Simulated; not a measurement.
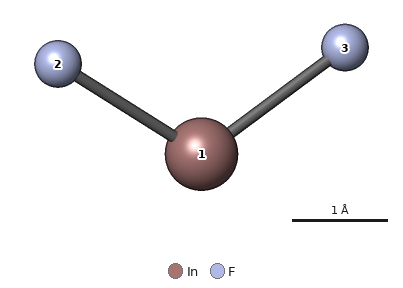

Fig. 1: The structure (ball-and-stick view, seen at a tilt; atoms are numbered from 1 in the order of the input). Sticks mark near contacts. Bond lengths as drawn: F–In 1.97 Å.

**Run report: InF2, single-point calculation**

InF2, multiplicity 2, computed with r2SCAN/def2-SVP, UKS, core potentials def2-SVP.

The geometry was optimised with r2SCAN/def2-SVP.

Input:
```yaml
crystal:
  periodic: [false, false, false]
  atoms:
    - {symbol: In, position_ang: [0.281672, -0.775692, 0.031415]}
    - {symbol: F, position_ang: [1.918243, -1.245972, 1.030821]}
    - {symbol: F, position_ang: [-0.683015, -2.274636, -0.817636]}
basis:
  gaussian: {orbitals: def2-SVP}
magnetization: {spin_polarized: true, initial_magnetization: 1}
hamiltonian: {xc: {name: r2SCAN}}
```

Machine: 1 thread of Arm Neoverse V2, 24 GiB of memory available, shared host.

Launched with:
```bash
dft run run.yaml --threads 1 --pin off --max-ram 3480MiB --events-out events.jsonl --progress --plain --runs-dir runs
```

Output:
```
Functional definition: r2SCAN
  name "r2SCAN"
  parameter k0 = 0.174
  parameter k1 = 0.065
  parameter a1 = 4.9479
  exchange = r2scan_x(k0 = k0, k1 = k1, a1 = a1)
  correlation = r2scan_c
612 factors; their error is unknown
mean field evaluation 1: about -10597.7582 eV, gradient 4.0e1 eV
mean field evaluation 2: about -10527.9525 eV, gradient 1.4e2 eV
mean field evaluation 4: about -10603.4980 eV, gradient 2.8e0 eV
mean field evaluation 8: about -10603.5246 eV, gradient 3.2e-2 eV
mean field evaluation 16: about -10603.5246 eV, gradient 4.6e-5 eV
mean field -10603.52460746 eV, -389.6723419972 hartree, gradient 4.6e-5 eV, S^2 0.754133; 0 other end points of the search recorded, 0 dependent functions left out
reference -10603.52462775 eV, -389.6723427427 hartree; 20, 19 occupied and 34, 35 virtual orbitals, 612 factors
Total energy: -10603.52462775 eV, -389.6723427427 hartree
```

Summary:

| quantity | value |
| --- | --- |
| outcome | converged |
| total energy | −389.672343 hartree |
| basis functions | 54 |
| ⟨S²⟩ | 0.754 |
| SCF solution under orbital rotations | stable |
| wall time | 3.3 s |
| peak memory | 0.13 GiB |
